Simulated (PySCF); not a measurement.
# C$_{2}$H$_{9}$BSi: a changed input and its effect

System: C$_{2}$H$_{9}$BSi.
Method of run 1: TDDFT B3LYP/def2-SVPD, vertical, gas phase, core orbitals frozen in the response (PySCF 2.14.0).

The geometry comes from this level: GFN2-xTB. Text and figures count atoms from 1; the logs count them from 0 in places.

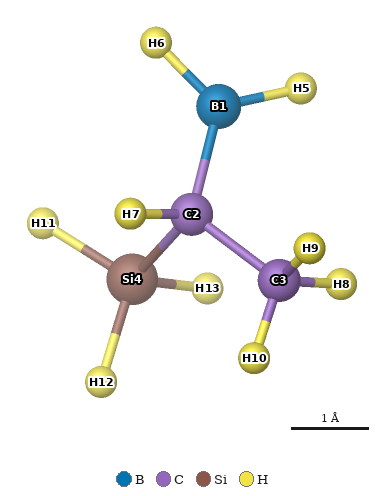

Figure 1. The structure (ball-and-stick view, seen at a tilt; atoms are numbered from 1 in the order of the input). Bond lengths as drawn: B–C 1.54 Å, B–H 1.17 Å, C–C 1.53 Å, C–H 1.09 Å, C–Si 1.93 Å and H–Si 1.46 to 1.47 Å.

### The input, run 1
```
{"job": {"kind": "uv", "xc": "B3LYP", "basis": "def2-SVPD", "nstates": 8, "ntriplets": 3}, "charge": 0, "multiplicity": 1}
B     -0.423134     1.575571    -0.238301
C     -0.295433     0.051904    -0.457537
C     -1.211417    -0.856102     0.365271
Si     1.540319    -0.310392     0.011421
H     -0.827717     1.998825     0.775994
H     -0.069127     2.321092    -1.069893
H     -0.375435    -0.234054    -1.510796
H     -1.145955    -0.614082     1.423765
H     -2.247980    -0.726268     0.055649
H     -0.955293    -1.908097     0.238889
H      2.466666     0.457567    -0.821138
H      1.754573    -1.744058    -0.215460
H      1.785543    -0.011419     1.424408
```

The first line tells a small driver script what to run in PySCF; the rest is the geometry in Å.

Launched with:
```bash
OMP_NUM_THREADS=1 python <driver script> task.json out
```

Hardware: 1 CPU thread, shared host.

### Output (run 1)
```
coarse grid: 10464 points
cycle   1  E = -395.7119916376  dE = -3.908e-02  |g| = 3.735e-01  |ddm| = 5.089e+00
cycle   2  E = -395.6894629778  dE =  2.253e-02  |g| = 4.698e-01  |ddm| = 1.267e+00
cycle   3  E = -395.7513998947  dE = -6.194e-02  |g| = 4.527e-02  |ddm| = 6.512e-01
cycle   4  E = -395.7519346528  dE = -5.348e-04  |g| = 1.684e-02  |ddm| = 1.196e-01
cycle   5  E = -395.7520157832  dE = -8.113e-05  |g| = 4.120e-03  |ddm| = 3.646e-02
cycle   6  E = -395.7520204895  dE = -4.706e-06  |g| = 6.954e-04  |ddm| = 7.779e-03
final grid: 93904 points
cycle   7  E = -395.8099575813  dE = -2.608e-05  |g| = 4.724e-03  |ddm| = 9.024e-02
cycle   8  E = -395.8099527673  dE =  4.814e-06  |g| = 6.352e-03  |ddm| = 1.416e-02
cycle   9  E = -395.8099636528  dE = -1.089e-05  |g| = 3.580e-04  |ddm| = 7.806e-03
cycle  10  E = -395.8099636855  dE = -3.276e-08  |g| = 1.346e-04  |ddm| = 7.559e-04
cycle  11  E = -395.8099636898  dE = -4.272e-09  |g| = 2.972e-05  |ddm| = 2.114e-04
cycle  12  E = -395.8099636901  dE = -2.590e-10  |g| = 6.363e-06  |ddm| = 6.875e-05
converged SCF energy = -395.8099636901

Static polarisability (au): isotropic 67.821, principal 59.723 69.459 74.281

Singlet excitations
state   eV       nm        f      main configurations
  1   5.4499    227.5   0.03953   H->L 0.92
  2   5.8808    210.8   0.00180   H-1->L 0.97
  3   6.4861    191.2   0.01653   H-2->L 0.91
  4   6.9434    178.6   0.00235   H-3->L 0.96
  5   7.3996    167.6   0.03485   H->L+1 0.68, H-4->L 0.30
  6   7.4885    165.6   0.06608   H-4->L 0.63, H->L+1 0.30
  7   7.9297    156.4   0.01811   H-5->L 0.93
  8   7.9902    155.2   0.11877   H->L+2 0.82, H->L+3 0.12

Triplet excitations (Tamm-Dancoff, eV): 4.7868 5.3026 6.0256
```

The input of run 2 differs as follows (lines with − go, lines with + come):
```diff
-B     -0.423134     1.575571    -0.238301
-C     -0.295433     0.051904    -0.457537
-C     -1.211417    -0.856102     0.365271
-Si     1.540319    -0.310392     0.011421
-H     -0.827717     1.998825     0.775994
-H     -0.069127     2.321092    -1.069893
-H     -0.375435    -0.234054    -1.510796
-H     -1.145955    -0.614082     1.423765
-H     -2.247980    -0.726268     0.055649
-H     -0.955293    -1.908097     0.238889
-H      2.466666     0.457567    -0.821138
-H      1.754573    -1.744058    -0.215460
-H      1.785543    -0.011419     1.424408
+B     -1.751564     0.589763    -0.665412
+C     -0.946214    -0.633543    -0.111991
+C      0.521761    -0.748727    -0.537533
+Si     1.618700     0.590863     0.242246
+H     -1.370016     1.191823    -1.592529
+H     -2.781720     0.865330    -0.183467
+H     -1.488464    -1.518831    -0.475915
+H     -1.012299    -0.703795     0.977633
+H      0.583894    -0.691593    -1.625686
+H      0.906459    -1.734067    -0.259460
+H      1.615185     0.430595     1.700145
+H      2.988967     0.439299    -0.255936
+H      1.110921     1.923370    -0.091069
```

Predict how the results change.

With the same method and basis, run 2 lies 4.3 kcal/mol higher. The HOMO goes from −8.11 to −8.25 eV. The dipole moment goes from 0.87 to 0.93 D. The lowest excitation goes from 5.45 to 5.51 eV. The strongest computed line goes from 7.99 to 6.98 eV (the strongest in each run, whichever transition that is). The number of SCF iterations is the same.

### Output (run 2)
```
coarse grid: 10464 points
cycle   1  E = -395.7056154338  dE = -6.011e-02  |g| = 3.760e-01  |ddm| = 4.538e+00
cycle   2  E = -395.6836776184  dE =  2.194e-02  |g| = 4.707e-01  |ddm| = 1.132e+00
cycle   3  E = -395.7449762058  dE = -6.130e-02  |g| = 4.045e-02  |ddm| = 5.752e-01
cycle   4  E = -395.7454506330  dE = -4.744e-04  |g| = 1.149e-02  |ddm| = 9.566e-02
cycle   5  E = -395.7454866104  dE = -3.598e-05  |g| = 4.309e-03  |ddm| = 2.470e-02
cycle   6  E = -395.7454913881  dE = -4.778e-06  |g| = 8.113e-04  |ddm| = 6.675e-03
final grid: 93904 points
cycle   7  E = -395.8031193832  dE = -2.542e-05  |g| = 4.619e-03  |ddm| = 7.267e-02
cycle   8  E = -395.8031148802  dE =  4.503e-06  |g| = 6.200e-03  |ddm| = 1.283e-02
cycle   9  E = -395.8031252606  dE = -1.038e-05  |g| = 2.510e-04  |ddm| = 7.059e-03
cycle  10  E = -395.8031252757  dE = -1.512e-08  |g| = 1.205e-04  |ddm| = 5.511e-04
cycle  11  E = -395.8031252792  dE = -3.515e-09  |g| = 2.871e-05  |ddm| = 1.784e-04
cycle  12  E = -395.8031252795  dE = -2.319e-10  |g| = 4.617e-06  |ddm| = 5.688e-05
converged SCF energy = -395.8031252795

Static polarisability (au): isotropic 67.028, principal 60.635 64.818 75.631

Singlet excitations
state   eV       nm        f      main configurations
  1   5.5055    225.2   0.00687   H->L 0.76, H-1->L 0.19
  2   5.8151    213.2   0.00204   H-1->L 0.45, H-2->L 0.42
  3   6.0452    205.1   0.00522   H-2->L 0.46, H-1->L 0.31, H->L 0.17
  4   6.8923    179.9   0.00054   H-3->L 0.84, H-2->L 0.11
  5   6.9803    177.6   0.02126   H-4->L 0.93
  6   7.5721    163.7   0.00753   H->L+1 0.98
  7   7.7621    159.7   0.00437   H-5->L 0.94
  8   8.1218    152.7   0.00156   H-1->L+1 0.37, H->L+3 0.29, H->L+2 0.29

Triplet excitations (Tamm-Dancoff, eV): 5.0286 5.2312 5.7665
```

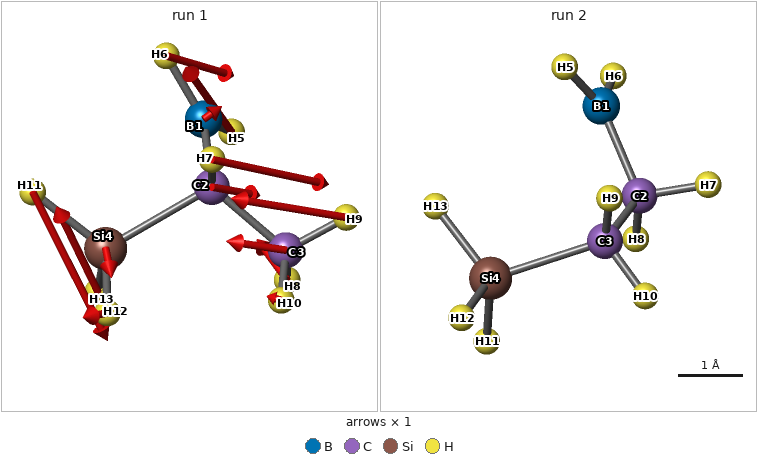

Figure 2. The two input geometries at one scale (ball-and-stick view, seen at a tilt). The red arrows on the first give the shifts of the atoms after the best rigid fit, at true length. The atom that moves furthest after the best rigid fit is H11 (2.80 Å). Largest moves by element: H 2.80 Å, C 1.15 Å, Si 0.56 Å, B 0.37 Å. Among the contacts that change: C2–H8 2.169 → 1.094 Å, C3–H8 1.088 → 2.157 Å, C2–Si4 1.929 → 2.864 Å, C3–Si4 2.828 → 1.899 Å.

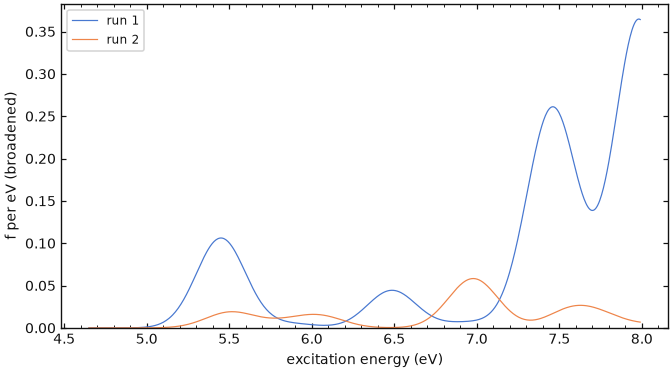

Figure 3. Absorption of the two runs from their computed states, each broadened by a Gaussian of 0.35 eV full width; the range ends where the shorter list of states ends.

### The two runs side by side

```csv
quantity,run 1,run 2
outcome,converged,converged
total energy (hartree),−395.809964,−395.803125
HOMO (eV),−8.11,−8.25
LUMO (eV),−1.60,−1.64
dipole moment (D),0.87,0.93
lowest excitation (eV),5.45,5.51
SCF iterations,12,12
strongest computed line (eV),7.99,6.98
basis functions,156,156
wall time (shared host),16 s,16 s
```

Hardware used for the timed runs behind this: one thread of Arm Neoverse V1. The machines were shared with other jobs.
